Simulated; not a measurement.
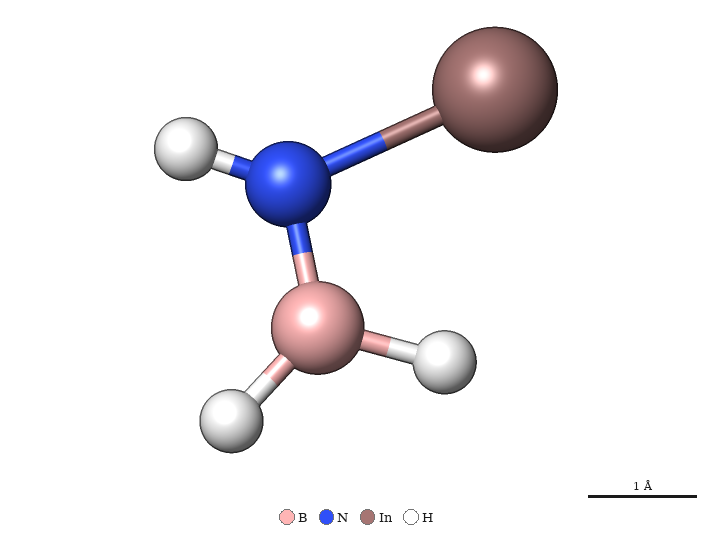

The structure as it stands in the input.

The calculation was set up as follows.

```yaml
crystal:
  periodic: [false, false, false]
  atoms:
    - {symbol: B, position_ang: [-0.646128, 0.175915, -0.116101]}
    - {symbol: N, position_ang: [0.677051, -0.141667, -0.349530]}
    - {symbol: In, position_ang: [1.437702, -0.602408, 1.600376]}
    - {symbol: H, position_ang: [-1.453209, 0.499393, -0.945388]}
    - {symbol: H, position_ang: [1.046555, -0.113592, -1.288974]}
    - {symbol: H, position_ang: [-1.019970, 0.118258, 1.053415]}
basis:
  gaussian: {orbitals: def2-SVP}
hamiltonian: {xc: {name: BLYP}, dispersion: d3bjatm}
md: {timestep: 1 fs, n_steps: 20, ensemble: nvt_nose_hoover, temperature: 500, initial_velocities: maxwell_boltzmann, seed: 768}
```

It was started with:

```sh
dft run in.yaml --threads 2 --pin off --events-out ev --progress --plain --max-ram 4352MiB
```

Output (its end):

```
mean field -7386.56438763 eV, -271.4512344521 hartree, gradient 9.9e-6 eV, S^2 0.000000; 1 other end points of the search recorded, 0 dependent functions left out
the calculation of the forces begins
reference -7386.56469016 eV, -271.4512455698 hartree; 18, 18 occupied and 51, 51 virtual orbitals, 816 factors
md step    20: t =    20.00 fs  T =   422.7 K  F+E_penalty+E_count = -7386.82014587 eV  E_kin = 0.218530 eV  conserved = -7386.60452074 eV  (27 SCF iters, 3 dispersion substeps)
Total energy: -7386.82044840 eV, -271.4606445120 hartree
Atom 0 at    -0.671987     0.166610    -0.108134 Å, force     0.199772     0.584954    -1.208841 eV/Å
Atom 1 at     0.675196    -0.111845    -0.409045 Å, force    -0.406819    -0.149950     0.849283 eV/Å
Atom 2 at     1.440187    -0.605327     1.607467 Å, force     0.176951    -0.003949     0.159864 eV/Å
Atom 3 at    -1.509314     0.431962    -1.012712 Å, force     0.301198    -0.238552     0.741358 eV/Å
Atom 4 at     1.092833    -0.195702    -1.338538 Å, force    -0.328330     0.063254    -0.195137 eV/Å
Atom 5 at    -0.990083     0.285708     1.104148 Å, force     0.057227    -0.255757    -0.346528 eV/Å
Dipole moment:     0.474871    -0.176745     0.090744 e Å
```

The calculation finished and met its thresholds.

Cost: the run behind this (6 atoms in its input) needed 20 s of wall time on 2 threads of Arm Neoverse V1. The host was shared, and the program was a development build.
